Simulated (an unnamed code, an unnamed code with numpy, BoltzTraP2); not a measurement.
**NaLaTe2 (invented, CuAu-ordered zincblende type): polar coupling, polarons and model mobilities**

Wanted: Fröhlich constants, polaron energies and a first estimate of mobilities in NaLaTe2 (invented, CuAu-ordered zincblende type). The cell was relaxed beforehand at this level; its volume lies 16.9 % under that of the starting entry.

Calculated with the unnamed code; DFT PBEsol, scalar-relativistic, plane waves, PAW.

### Step 1. Starting point

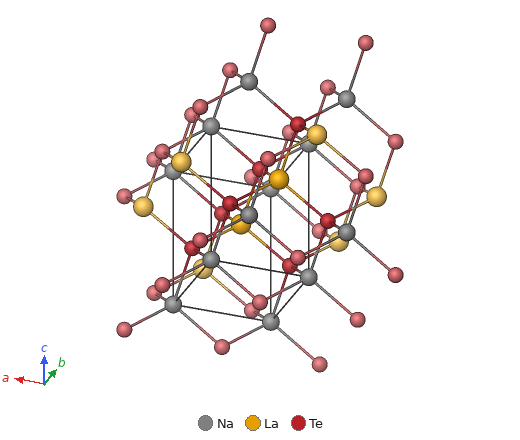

The starting structure, seen from a free direction (sodium grey, lanthanum orange, tellurium red). 1×2×1 cells are drawn. Some periodic images of atoms are drawn too.

### Step 2. Tight relaxation

The runs that follow take small differences, which need a base closer to rest than an ordinary relaxation gives.

Contents of input.yaml:

```yaml
crystal:
  lattice:
    - [5.00846144, 0.0, 0.0]
    - [0.0, 5.00846144, 0.0]
    - [0.0, 0.0, 7.1685807815]
  atoms:
    - { symbol: Na, position: [0.0, 0.0, 0.0] }
    - { symbol: La, position: [0.5, 0.5, 0.5] }
    - { symbol: Te, position: [0.0, 0.5, 0.2540236538] }
    - { symbol: Te, position: [0.5, 0.0, 0.7459763462] }
kpoints:
  mp_grid: { grid: [6, 6, 4] }
hamiltonian:
  xc: pbesol
scf:
  occupations: { method: fixed }
output:
  forces: true
  stress: true
  eigenvalues: true
relax:
  adjacent_minimum: "off"
  f_tol: 0.001
  max_steps: 60
  cell: { stress_tol: 0.01 }
```

On the command line:

```console
> dft run input.yaml --threads 2 --pin off --max-ram 5120MiB --backend cpu --events-out ev --progress --plain --runs-dir out
```

Numbers of over 12 decimals in the logs are rounded to 6 here.

Output:

```text
Engine: dft, x86_64-unknown-linux-gnu
Pseudopotentials: kind: paw
Pseudopotential: Na, paw, valence charge 9, recommended cutoff 420 eV (normal), Na.paw
Pseudopotential: La, paw, valence charge 11, recommended cutoff 420 eV (normal), La.paw
Pseudopotential: Te, paw, valence charge 16, recommended cutoff 420 eV (normal), Te.paw
Functional definition: PBEsol
  exchange = pbesol_x
[...]
F+E_penalty+E_count = -21444.33413628 eV   max|allowed force component| = 2.455e-4 eV/Å   (the final SCF, on the basis selected at the relaxed cell)
  cell:  # Å, volume = 179.8216 Å³
    - [5.00846144, 0.0, 0.0]
    - [0.0, 5.00846144, 0.0]
    - [0.0, 0.0, 7.1685807815]
  atoms:
    - { symbol: Na, position: [0.0, 0.0, 0.0] }
    - { symbol: La, position: [0.5, 0.5, 0.500000] }
    - { symbol: Te, position: [0.0, 0.5, 0.254024] }
    - { symbol: Te, position: [0.5, 0.0, 0.745976] }
[key lines of the parts left out:]
SCF converged after 7 iterations
Free energy (F): -21444.334136 eV
Fermi energy:    3.528253 eV
P = ⅓ Tr σ = -0.0017 GPa (-0.017 kbar)
```

Run time: 6 s. Hardware: 2 threads of AMD EPYC 9R45, shared host; peak memory 0.56 GiB.

Little changed from the start: no atom moved by 0.005 Å and no cell edge by 0.1 %.

Numbers from this step:

| Property | Result |
| --- | --- |
| free energy | -21444.3341 eV |
| pressure | -0.001718 GPa |
| energy per atom | -5361.0835 eV |
| volume per atom | 44.96 Å³ |
| VBM k | 0, 0, -0.5 |
| CBM k | 0, 0, 0 |
| gap on the ground-state mesh | 2.130 eV |
| direct gap on the ground-state mesh | 2.289 eV |

### Step 3. Effective masses

Central differences along 13 directions give the curvature at each extremum. Two step lengths are used, which the caption names.

input.yaml, the sections that differ from step 2:

```yaml
scf:
  occupations: { method: gaussian, width: 0.01 }
  n_extra_bands: 10
output:
  eigenvalues: true
  eigenstates:
    kpoints:
      - [0.0, 0.0, 0.0]
      - [0.006376971, 0.0, 0.0]
      - [0.0, 0.006376971, 0.0]
      - [0.0, 0.0, 0.009127321]
      - [0.0045092, 0.0045092, 0.0]
      - [0.0045092, -0.0045092, 0.0]
      - [0.0045092, 0.0, 0.00645399]
      - [0.0045092, 0.0, -0.00645399]
      [... 204 more points cut here ...]
checkpoint:
  read: start.run
  write: ck
  compress: false
  write_wavefunctions: false
  write_every: 100000
# crystal, kpoints, hamiltonian: as in step 2
# relax: removed
```

Output:

```text
Warning: checkpoint.read: basis.xc_grid differs: saved 2, current 1 (points along each axis for each point of the dense box; where the key is left out runs that use forces, runs that use the stress, dielectric runs by a finite field, finite-displacement phonons, runs of phonons.displacement_patterns under a GGA or a meta-GGA, phonons by method: dfpt, dielectric runs by the response, runs on support functions, runs on [...]
[...]
--- Band table (eV; the first three rows and the last of 30) ---
  k-point 0: bands = [... 22 lower, 2.5835, 2.7088, 3.3692, 3.3692, 5.6584, 6.0588, 6.1361, 6.1847, ... 6 higher]
  k-point 1: bands = [... 22 lower, 2.5253, 2.5541, 3.4527, 3.4527, 5.8094, 6.0656, 6.1354, 6.1812, ... 6 higher]
  k-point 2: bands = [... 22 lower, 2.4757, 2.4757, 3.5283, 3.5283, 5.9284, 6.0867, 6.1346, 6.1774, ... 6 higher]
  k-point 29: bands = [... 22 lower, 2.5161, 2.7414, 3.1138, 3.1138, 6.0129, 6.0129, 6.0900, 6.1074, ... 6 higher]
[key lines of the parts left out:]
SCF converged after 3 iterations
Free energy (F): -21444.334169 eV
Fermi energy:    4.593350 eV
```

Wall time 16 s (2 threads); peak memory 0.93 GiB.

Numbers from this step:

| Item | Value |
| --- | --- |
| free energy | -21444.3342 eV |
| gap | 2.130 eV |
| least direct gap at the extrema | 2.289 eV |

Principal masses from central differences at 0.008 and 0.03 1/Å; none where several bands meet, where no mass tensor could be fitted or where the gap at the point is too small for a parabola. Band extrema:

| band | point | k1 | k2 | k3 | valleys in the zone | degeneracy | E - E_VBM (eV) | direct gap there (eV) | m1 (m_e) | m2 (m_e) | m3 (m_e) | DOS mass of one valley (m_e) | conductivity mass (m_e) | non-parabolicity (1/eV) |
| --- | --- | --- | --- | --- | --- | --- | --- | --- | --- | --- | --- | --- | --- | --- |
| conduction | Γ | 0 | 0 | 0 | 1 | 1 | 2.13 | 2.289 | 0.635 | 0.635 | 0.887 | 0.71 | 0.701 | - |
| conduction | Γ-M 0.77 | 0.384 | 0.384 | 0 | 4 | 1 | 2.307 | 2.624 | 0.922 | 1.55 | 1.88 | 1.39 | 1.32 | - |
| valence | Z | 0 | 0 | -0.5 | 1 | 2 | 0 | 2.4 | - | - | - | - | - | - |
| valence | Γ-M 0.68 | 0.3396 | 0.3396 | 0 | 4 | 1 | -0.3077 | 2.63 | 1.98 | 2.64 | 3.08 | 2.52 | 2.48 | - |

The refined gap is 2.130 eV, within a few meV of the value on the ground-state mesh. Spin–orbit coupling is left out, and with these heavy atoms it can move the edges and change the masses.

### Step 4. Deformation potentials

Levels of different cells share no zero. Differences between bands need none; single edges are taken against the potential at the nuclei and a deep semicore band.

This step: DFT PBEsol, scalar-relativistic, plane waves, PAW (unnamed code with numpy post-processing).

This step gave:

| Quantity | Value |
| --- | --- |
| modulus for uniform scaling (Voigt) | 18.6 GPa |
| conduction volume potential | 2.272 eV, from the deepest semicore band |
| valence volume potential | 2.475 eV, from the deepest semicore band |
| longitudinal constants | 24.3, 24.3, 18.2 GPa, along x, y and z of the run's Cartesian frame, ions relaxed |
| effective acoustic potentials | 2.32, 3.36 eV, electrons and holes, as the scattering model takes them: the volume part, with a shear part where a uniaxial potential or b and d were obtained; below cubic symmetry the r.m.s. over the strain directions that were run, each counted once |
| bulk modulus | 17.9 GPa |
| volume deformation potential of the gap | -0.203 eV, dE_gap/dlnV |
| pressure coefficient of the gap | 57.8 meV/GPa |

Central differences at +-0.005; hydro per unit volume strain; mean over a degenerate set; potential at the nuclei: smooth potential under a Gaussian of 0.2 Å, mean over atoms; neither reference gives absolute potentials. Deformation, by row:

| strain | band | point | kx (Å⁻¹) | ky (Å⁻¹) | kz (Å⁻¹) | dE/d(strain), from the electrostatic potential at the nuclei (eV) | the same from the deepest semicore band (eV) | lowest branch less the mean (eV) | highest branch less the mean (eV) |
| --- | --- | --- | --- | --- | --- | --- | --- | --- | --- |
| hydro | conduction | Γ | 0 | 0 | 0 | 0.576 | 2.272 | - | - |
| hydro | conduction | Γ-M 0.77 | -0.482 | -0.482 | 0 | 1.022 | 2.718 | - | - |
| hydro | valence | Z | 0 | 0 | -0.438 | 0.779 | 2.475 | 0 | 0 |
| xx | conduction | Γ | 0 | 0 | 0 | 0.785 | 2.283 | - | - |
| xx | conduction | Γ-M 0.77 | -0.482 | -0.482 | 0 | 0.701 | 2.199 | - | - |
| xx | valence | Z | 0 | 0 | -0.438 | 0.309 | 1.807 | -2.087 | 2.087 |
| zz | conduction | Γ | 0 | 0 | 0 | 0.188 | 2.348 | - | - |
| zz | conduction | Γ-M 0.77 | -0.482 | -0.482 | 0 | 1.659 | 3.819 | - | - |
| zz | valence | Z | 0 | 0 | -0.438 | 1.707 | 3.867 | 0 | 0 |

One per cent more volume, by uniform scaling, moves the gap of 2.13 eV by -2 meV.

### Step 5. Zone-centre phonons and dielectric response

The response to fields and displacements at Γ gives ε∞, the Born charges and the optical modes.

This step: DFT PBEsol, scalar-relativistic, plane waves, PAW (unnamed code).

input.yaml, the sections that differ from step 3:

```yaml
scf:
  occupations: { method: fixed }
output:
  eigenvalues: true
phonons:
  method: dfpt
  dielectric: true
  rigid_motions: translations
# crystal, kpoints, hamiltonian: as in step 3
# checkpoint: removed
```

Output:

```text
[...]
Crystal: 4 atoms, lattice volume = 179.822 Å³
Basis set: ecut = 420 eV, 3547 PW (Γ), exchange–correlation on 72×72×96 points (8 copies of the dense FFT grid, shifted against one another)
Bands: 32, of which v1, the nominal top of the filled ones, is band 26 counted from 1 (25 counted from 0)
Symmetry: 8 space group operations
k-points: 76 of 144 (irreducible under 1 space group operation, time reversal used)
[...]
optical modes at Γ + LO–TO along q̂ = [1.0000, 0.0000, 0.0000]:
      ω (cm⁻¹)  modes    IR ((D/Å)²/amu)
[...]
optical modes at Γ + LO–TO along q̂ = [0.0000, 1.0000, 0.0000]:
      ω (cm⁻¹)  modes    IR ((D/Å)²/amu)
[...]
optical modes at Γ + LO–TO along q̂ = [0.0000, 0.0000, 1.0000]:
      ω (cm⁻¹)  modes    IR ((D/Å)²/amu)
[...]
137.89      2             1.7317
        144.19      2             8.0885
        150.79      1             0.0011
        173.66      1             3.7788
[key lines of the parts left out:]
SCF converged after 11 iterations
Free energy (F): -21444.334136 eV
Fermi energy:    3.528254 eV
```

Wall time 88 s (2 threads); peak memory 2.2 GiB.

This step gave:

```yaml
free_energy: -21444.3341 eV
point_group: -42m
```

ε∞:

```
5.08 0.00 0.00
0.00 5.08 0.00
0.00 0.00 4.34
```

ε₀ (ions relaxed, fixed cell):

```
7.98 0.00 0.00
0.00 7.98 0.00
0.00 0.00 6.60
```

Born charge (rows field, columns displacement) (e), principal values of the symmetric part by kind of site:

| atom | atoms with these values | low | middle | high | mean |
| --- | --- | --- | --- | --- | --- |
| Na1 | 1 | 0.98 | 0.98 | 1.45 | 1.13 |
| La2 | 1 | 1.94 | 3.38 | 3.38 | 2.90 |
| Te3 | 2 | -3.15 | -1.70 | -1.20 | -2.02 |

In full for Te3:

```
-3.15  0.00  0.00
 0.00 -1.20  0.00
 0.00  0.00 -1.70
```

Transverse modes. Lines of the infrared spectrum (strongest = 100):

| position (cm⁻¹) | label | IR intensity ((D/A)^2/amu), degenerate modes summed, relative |
| --- | --- | --- |
| 26 | E | 0.1 |
| 102 | A1 | 0.0 |
| 138 | E | 21 |
| 141 | B2 | 47 |
| 144 | E | 100 |
| 151 | B2 | 0.1 |

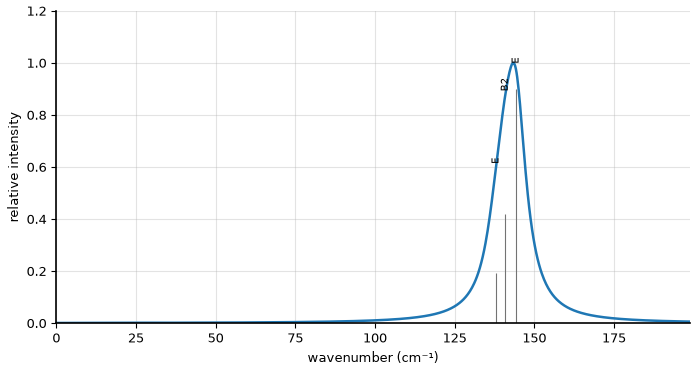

The infrared spectrum, broadened with Lorentzians of width 8 cm⁻¹; bars mark the lines.

No LO-TO term; unit eigenvectors of the mass-weighted matrix. Modes at Γ, with each element's share of the kinetic energy:

| mode | frequency (cm⁻¹) | symmetry | Na % | La % | Te % |
| --- | --- | --- | --- | --- | --- |
| 1 | 0.0 | - | 6 | 33 | 61 |
| 2 | 0.0 | - | 6 | 33 | 61 |
| 3 | 0.0 | - | 6 | 33 | 61 |
| 4 | 25.7 | E | 9 | 17 | 74 |
| 5 | 25.7 | E | 9 | 17 | 74 |
| 6 | 102.3 | A1 | 0 | 0 | 100 |
| 7 | 137.9 | E | 85 | 0 | 15 |
| 8 | 137.9 | E | 85 | 0 | 15 |
| 9 | 140.8 | B2 | 60 | 14 | 26 |
| 10 | 144.2 | E | 0 | 50 | 50 |
| 11 | 144.2 | E | 0 | 50 | 50 |
| 12 | 150.8 | B2 | 35 | 53 | 13 |

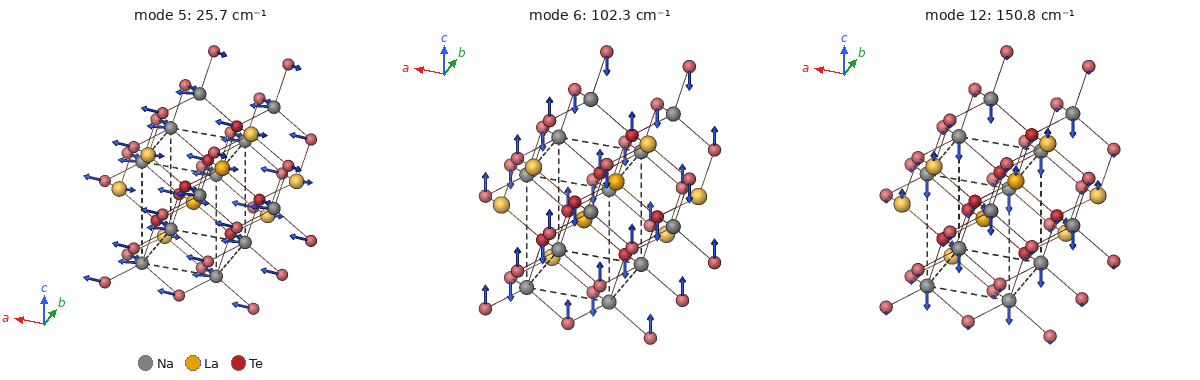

Displacement patterns of modes 5, 6 and 12 at Γ; arrows are exaggerated. 1×2×1 cells are drawn. Some periodic images of atoms are drawn too.

The ions raise the dielectric constant from 4.84 to 7.52, as means over the axes. At Γ itself the modes leave out the LO-TO term; with it the longitudinal polar modes lie above their transverse partners.

### Step 6. Polaron and mobility models

The masses and dielectric data now enter closed formulas: Feynman's polaron for polar coupling, and, with the potentials and the stiffness, relaxation times for acoustic, polar and impurity scattering.

This step: DFT PBEsol, scalar-relativistic, plane waves, PAW (unnamed code with numpy post-processing).

This step gave:

```yaml
froehlich_estimate_of_the_gap_shift: -84 meV, zero-point, weak-coupling estimate
```

Parabolic valleys; elastic rates added, polar scattering with in-scattering (Rode's ladder). Electrons at 300 K, model:

| n = N_ionised (cm^-3) | mobility (cm²/Vs) | \|S\| (uV/K) | conductivity (S/cm) | power factor (uW/cm K²) |
| --- | --- | --- | --- | --- |
| 1.00e15 | 35.4 | 1042 | 0.00567 | 0.00616 |
| 1.00e16 | 35.1 | 845 | 0.0563 | 0.0401 |
| 1.00e17 | 33.7 | 651 | 0.539 | 0.228 |
| 1.00e18 | 29.5 | 465 | 4.73 | 1.02 |
| 1.00e19 | 24.9 | 277 | 39.9 | 3.08 |
| 1.00e20 | 22.4 | 110 | 358 | 4.32 |

Parabolic valleys; elastic rates added, polar scattering with in-scattering (Rode's ladder). Holes at 300 K, model:

| n = N_ionised (cm^-3) | mobility (cm²/Vs) | \|S\| (uV/K) | conductivity (S/cm) | power factor (uW/cm K²) |
| --- | --- | --- | --- | --- |
| 1.00e15 | 8.91 | 1194 | 0.00143 | 0.00203 |
| 1.00e16 | 8.87 | 996 | 0.0142 | 0.0141 |
| 1.00e17 | 8.68 | 800 | 0.139 | 0.0889 |
| 1.00e18 | 7.95 | 610 | 1.27 | 0.473 |
| 1.00e19 | 6.76 | 422 | 10.8 | 1.93 |
| 1.00e20 | 6.32 | 225 | 101 | 5.11 |

Isotropic Froehlich model, one effective LO mode; binding, v, w, mass and radius near 0 K, while the mobility takes v and w at 300 K. Polarons, by row:

| carrier | Froehlich alpha | alpha hw (meV) | Feynman binding energy (meV) | v | w | model mass v²/w² (band masses) | radius (Å) | Hellwarth mobility at 300 K (cm²/Vs) |
| --- | --- | --- | --- | --- | --- | --- | --- | --- |
| electron | 1.55 | 33.9 | 34.8 | 3.13 | 2.74 | 1.31 | 31.6 | 27.4 |
| hole | 2.29 | 50.1 | 52 | 3.25 | 2.62 | 1.53 | 17.3 | 7.44 |

300 K, model. Mobility against carriers; values in cm²/Vs:

| carriers (cm^-3) | electron, mobility | hole, mobility |
| --- | --- | --- |
| 1.0e15 | 35.4 | 8.91 |
| 1.0e16 | 35.1 | 8.87 |
| 1.0e17 | 33.7 | 8.68 |
| 1.0e18 | 29.5 | 7.95 |
| 1.0e19 | 24.9 | 6.76 |
| 1.0e20 | 22.4 | 6.32 |

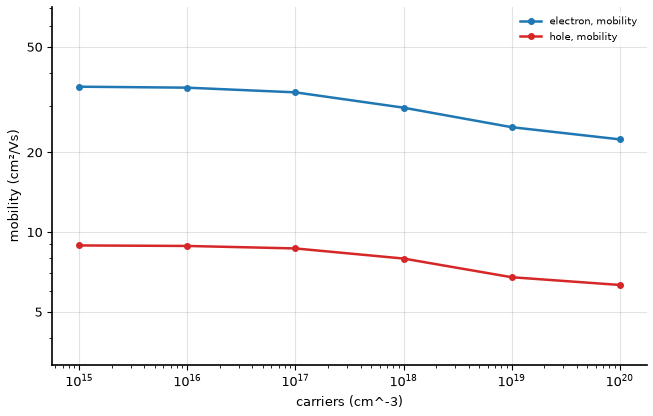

Mobility, plotted against carriers.

Models at n = N_ionised = 1e16 cm^-3; no intervalley or optical deformation scattering. Electron mobility against temperature; values in cm²/Vs:

| temperature (K) | Hellwarth polaron | acoustic | polar optical | impurity | total |
| --- | --- | --- | --- | --- | --- |
| 100 | 96.1 | 3120 | 281 | 3970 | 210 |
| 150 | 51.5 | 1700 | 101 | 6360 | 88.8 |
| 200 | 37.8 | 1100 | 60.9 | 8990 | 55.8 |
| 300 | 27.4 | 601 | 38 | 14800 | 35.1 |
| 400 | 22.9 | 390 | 30.4 | 21200 | 27.6 |
| 500 | 20.3 | 279 | 26.4 | 28200 | 23.4 |
| 700 | 17.1 | 169 | 21.9 | 43400 | 18.6 |

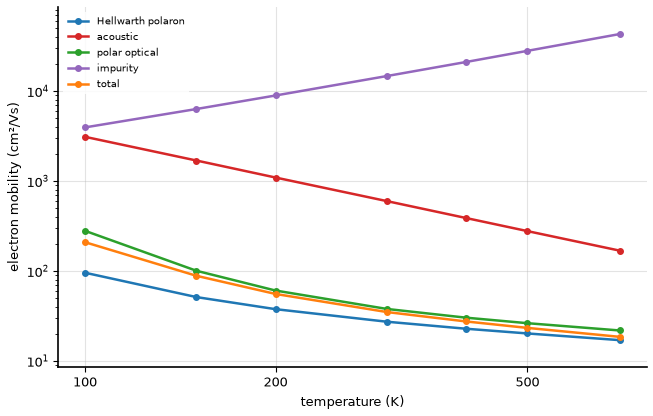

Electron mobility against temperature.

Models at n = N_ionised = 1e16 cm^-3; no intervalley or optical deformation scattering. The hole mobility by temperature; values in cm²/Vs:

| temperature (K) | Hellwarth polaron | acoustic | polar optical | impurity | total |
| --- | --- | --- | --- | --- | --- |
| 100 | 24.9 | 211 | 87.2 | 2360 | 53.9 |
| 150 | 13.4 | 115 | 31.3 | 3840 | 23.4 |
| 200 | 10 | 74.8 | 18.9 | 5470 | 14.7 |
| 300 | 7.44 | 40.7 | 11.8 | 9110 | 8.87 |
| 400 | 6.32 | 26.4 | 9.41 | 13100 | 6.62 |
| 500 | 5.65 | 18.9 | 8.18 | 17500 | 5.36 |
| 700 | 4.85 | 11.4 | 6.8 | 27100 | 3.91 |

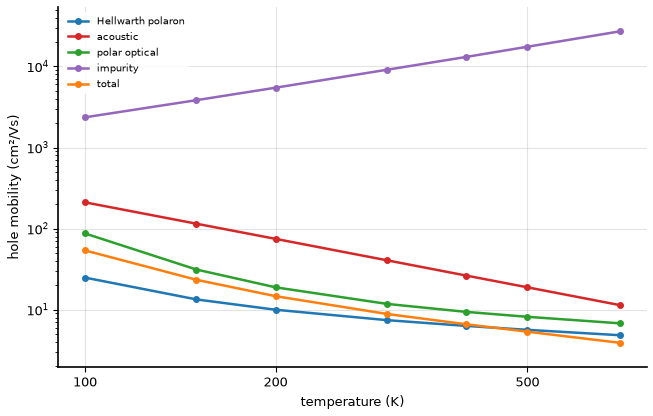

Hole mobility, plotted against temperature.

Formulas: α = (e²/4πε₀ħ)(1/ε∞ − 1/ε₀)√(m/2ħω) with the density-of-states mass of one valley; Feynman's variational v and w at temperature (Ōsaka), with Hellwarth's mobility on the conductivity mass; acoustic rate ∝ D² kT g(E)/C; Brooks–Herring impurities; elastic rates added at each energy, and the polar term solved with its in-scattering on Rode's ladder of energies E ± ħω; hydrogenic level 13.6 eV · m/ε₀² on the conductivity mass. The relaxation-time rows were computed again from the same inputs, since a first pass had left out the in-scattering and read low.

The models took:

| Item | Value |
| --- | --- |
| masses from | DFT PBEsol, scalar-relativistic, plane waves, PAW  |
| coupling from | DFT PBEsol, scalar-relativistic, plane waves, PAW  |
| ε∞ | 4.837  |
| ε static | 7.523  |
| LO energy | 21.86 meV, effective (Hellwarth-Biaggio B) |
| longitudinal modulus | 22.2 GPa |
| potential reference | deepest semicore band  |
| electron DOS mass | 0.71 m_e, one valley and band |
| electron conductivity mass | 0.701 m_e |
| electron valleys or bands | 1  |
| electron deformation potential | 2.32 eV (0.5 at least) |
| hole DOS mass | 1.55 m_e, one valley and band |
| hole conductivity mass | 1.53 m_e |
| hole valleys or bands | 2  |
| hole deformation potential | 3.36 eV (0.5 at least) |

### Step 7. Results

| Property | Result |
| --- | --- |
| electron polaron | α = 1.55, binding 34.8 meV, Hellwarth mobility (polar modes) 27.4 cm²/Vs at 300 K |
| hole polaron | α = 2.29, binding 52 meV, Hellwarth mobility (polar modes) 7.44 cm²/Vs at 300 K |
| electron mobility, model, 300 K, 1e17 cm⁻³ | 33.7 cm²/Vs |
| hole mobility, model, 300 K, 1e17 cm⁻³ | 8.68 cm²/Vs |
| Fröhlich estimate of the gap shift | -84 meV, zero-point, weak-coupling estimate |

What this shows: The relaxation-time mobilities include in-scattering, computed again from the inputs after a first pass without it. Both carriers couple with intermediate strength, and form large polarons of raised mass. The continuum model cannot tell whether a carrier traps itself on a few atoms, as holes do in many halides and oxides. Two models stand side by side: the polaron model dresses the carrier and counts polar modes alone, while the relaxation-time model keeps the bare mass and adds acoustic and impurity scattering, so their mobilities need not agree. Hellwarth's formula also reads low where kT is well under the phonon energy, by about 3kT/2ħω. For electrons at 300 K and 1e16 cm⁻³ the polar optical scattering limits the model's mobility. For holes at 300 K and 1e16 cm⁻³ the polar optical scattering limits the model's mobility. The pressure coefficient in the table follows from the strain along each axis, since pressure strains this cell unevenly. These are closed-form models on parabolic, isotropic bands, good for trends. They leave out intervalley, optical deformation and piezoelectric scattering, so where polar coupling is weak the mobilities can be several times too high, for holes up to ten times. Semilocal functionals usually give gaps that are too small, and light masses that are too light along with them. Spin–orbit coupling is left out, which can shift and split bands of the heavier elements. The structure was built on a prototype and is not known to exist; its stability against other structures was not tested. Below cubic symmetry pressure strains the axes unequally, so the pressure coefficient is built from the potentials along the axes and differs from −a/B.

[Launcher and loader lines and one remark on files are left out of these logs.]

[Logs are printed without paths, hosts, clocks, repeated set-up lines and the standing remarks that a program may print on its own settings, such as how far it seeks lower states.]

[Hosts, paths, dates, database ids (printed as entryN), source tags and the programs' standing remarks are cut or masked in the printed files.]
